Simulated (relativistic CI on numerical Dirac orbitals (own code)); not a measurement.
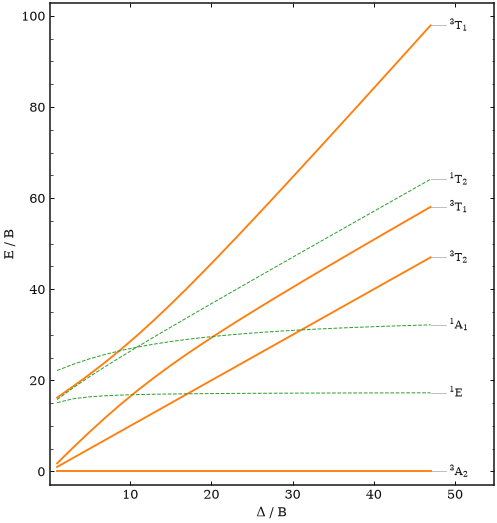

Energies of the terms of d⁸ in an octahedral field as Δ is swept, with B = 560 cm⁻¹, C = 2,630 cm⁻¹. Parametric ligand-field model of a d shell (Racah B and C, crystal field, no spin-orbit coupling), computed by exact diagonalisation. Parity subscripts are left off.

Where does the ground state change, and which bands are spin-allowed?

The ground term is ³A₂ over the whole range. At Δ/B = 35.0 the lowest spin-allowed transitions from ³A₂ go to ³T₂ at 19,600 cm⁻¹ (510 nm), ³T₁ at 25,600 cm⁻¹ (391 nm) and ³T₁ at 41,600 cm⁻¹ (240 nm).
